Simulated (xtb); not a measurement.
# C4H8S (SMILES SCC1CC1) at GFN1-xTB

Aim: the electronic atomisation energy of C4H8S at GFN1-xTB, from 4 runs. 

The results are computed with xtb 6.7.1.

7 further runs of the same task are left out: 7 set aside as unsound or not needed.

### 1 The system as given

The species is C4H8S (13 atoms), meant as a singlet with charge 0. SMILES: `SCC1CC1`. The shape is that of a GFN2-xTB optimisation. This is one conformer, not always the lowest.

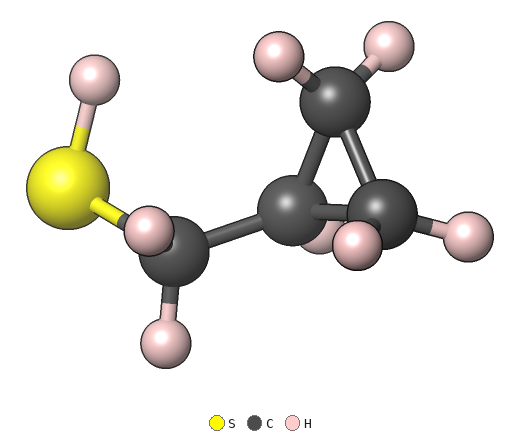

The structure, seen from a chosen angle (sulfur yellow, carbon dark grey, hydrogen pink).

### 2 Energy and forces at GFN1-xTB

start.xyz reads:

```xyz
13
C4H8S
S     -1.134320    -1.515890    -1.832110
C      0.068660    -1.239330    -0.475820
C      0.416040     0.213230    -0.327740
C      0.929650     0.717420     0.988740
C     -0.443910     1.096520     0.525310
H     -2.061950    -0.688110    -1.355670
H     -0.360650    -1.644750     0.440810
H      0.939690    -1.831850    -0.757100
H      0.835590     0.648930    -1.226330
H      1.703600     1.468890     0.981470
H      1.014630     0.012950     1.802060
H     -0.619480     2.111710     0.204910
H     -1.287540     0.650270     1.031480
```

On the command line:

```sh
$ xtb start.xyz --gfn 1 --json --grad | tee run.log
```

The log of the run:

```text
* xtb version 6.7.1
[...]
          :  # basis functions                  42          :
[...]
          :  # electrons                        30          :
[...]
          :  Hamiltonian                  GFN1-xTB          :
[...]
          :  net charge                          0          :
          :  unpaired electrons                  0          :
[...]
   *** convergence criteria satisfied after 9 iterations ***
[...]
         ::                     SUMMARY                     ::
         :::::::::::::::::::::::::::::::::::::::::::::::::::::
         :: total energy             -16.441424517397 Eh    ::
         :: gradient norm              0.015343709501 Eh/a0 ::
         :: HOMO-LUMO gap              5.793365979049 eV    ::
         ::.................................................::
         :: SCC energy               -16.636875956956 Eh    ::
         :: -> electrostatic           0.005126477138 Eh    ::
         :: repulsion energy           0.200152222601 Eh    ::
         :: dispersion energy         -0.004700783042 Eh    ::
         :: halogen bond corr.         0.000000000000 Eh    ::
         :: add. restraining           0.000000000000 Eh    ::
         :: total charge              -0.000000000000 e     ::
         :::::::::::::::::::::::::::::::::::::::::::::::::::::
[...]
        15        2.0000           -0.3936349             -10.7113 (HOMO)
        16                         -0.1807326              -4.9180 (LUMO)
[...]
          | TOTAL ENERGY              -16.441424517397 Eh   |
          | GRADIENT NORM               0.015343709501 Eh/α |
          | HOMO-LUMO GAP               5.793365979049 eV   |
           -------------------------------------------------
[...]
```

Standard error:

```text
normal termination of xtb
```

Run time: 0.034 s. Hardware: 1 thread of Intel Xeon 6975P-C (Granite Rapids), shared host.

### 3 The C atom: the energy at GFN1-xTB

start.xyz reads:

```xyz
1

C      0.00000     0.00000     0.00000
```

Run the same way, it converges to -1.73932 Eh (log not shown).

### 4 The H atom: the energy at GFN1-xTB

struc.tmol reads:

```
$coord
      0.000000000000      0.000000000000      0.000000000000  h
$end
```

Run the same way, it converges to -0.40143 Eh (log not shown).

### 5 The S atom: the energy at GFN1-xTB

.CHRG reads:

```
0
```

.UHF reads:

```
2
```

coord reads:

```
$coord
      0.000000000000      0.000000000000      0.000000000000  s
$end
```

On the command line:

```sh
$ xtb coord --gfn 1 > out.txt
```

The log of the run:

```text
* xtb version 6.7.1
[...]
          :  # basis functions                  10          :
[...]
          :  # electrons                         6          :
[...]
          :  Hamiltonian                  GFN1-xTB          :
[...]
          :  net charge                          0          :
          :  unpaired electrons                  2          :
[...]
   *** convergence criteria satisfied after 3 iterations ***
[...]
         ::                     SUMMARY                     ::
         :::::::::::::::::::::::::::::::::::::::::::::::::::::
         :: total energy              -3.534106597919 Eh    ::
         :: gradient norm              0.000000000000 Eh/a0 ::
         :: HOMO-LUMO gap             10.408875000000 eV    ::
         ::.................................................::
         :: SCC energy                -3.534106597919 Eh    ::
         :: -> electrostatic           0.000000000000 Eh    ::
         :: repulsion energy           0.000000000000 Eh    ::
         :: dispersion energy          0.000000000000 Eh    ::
         :: halogen bond corr.         0.000000000000 Eh    ::
         :: add. restraining           0.000000000000 Eh    ::
         :: total charge              -0.000000000000 e     ::
         :::::::::::::::::::::::::::::::::::::::::::::::::::::
[...]
         4        1.3333           -0.4454068             -12.1201 (HOMO)
         5                         -0.0628877              -1.7113 (LUMO)
[...]
          | TOTAL ENERGY               -3.534106597919 Eh   |
          | GRADIENT NORM               0.000000000000 Eh/α |
          | HOMO-LUMO GAP              10.408875000000 eV   |
           -------------------------------------------------
[...]
```

Standard error:

```text
normal termination of xtb
```

It took 0.025 s on 1 thread of Intel Xeon 6975P-C (Granite Rapids), shared host.

### 6 Results

Level: GFN1-xTB.

| quantity | value |
| --- | --- |
| molecule: total energy | -16.44142 Eh |
| molecule: dipole moment | 1.44 D |
| molecule: HOMO energy | -10.71 eV |
| molecule: LUMO energy | -4.92 eV |
| molecule: HOMO–LUMO gap | 5.79 eV |
| molecule: dispersion energy | -12.34 kJ/mol |
| molecule: largest force on an atom | 0.589 eV/Å |
| C atom: total energy | -1.73932 Eh |
| C atom: dipole moment | 0.00 D |
| C atom: HOMO energy (partly filled) | -10.05 eV |
| C atom: LUMO energy | -10.05 eV |
| H atom: total energy | -0.40143 Eh |
| H atom: dipole moment | 0.00 D |
| H atom: HOMO energy (partly filled) | -10.92 eV |
| S atom: total energy | -3.53411 Eh |
| S atom: dipole moment | 0.00 D |
| S atom: HOMO energy (partly filled) | -12.12 eV |
| S atom: LUMO energy | -1.71 eV |
| electronic atomisation energy | 74.521 eV |

The method runs without spin polarisation, so open shells lack the exchange term that lowers high spin: such energies come out too high. The largest force (molecule) is 0.59 eV/Å: the shape isn't a stationary point for this species at this level. Taking the molecule apart into free atoms costs 74.52 eV (1718 kcal/mol), before zero-point energy and without spin-orbit coupling. Tight-binding and semi-empirical models aren't fitted to free atoms, so this value can be far from the true one. Mulliken charges (molecule) run from -0.19 on S1 to +0.12 on H6.
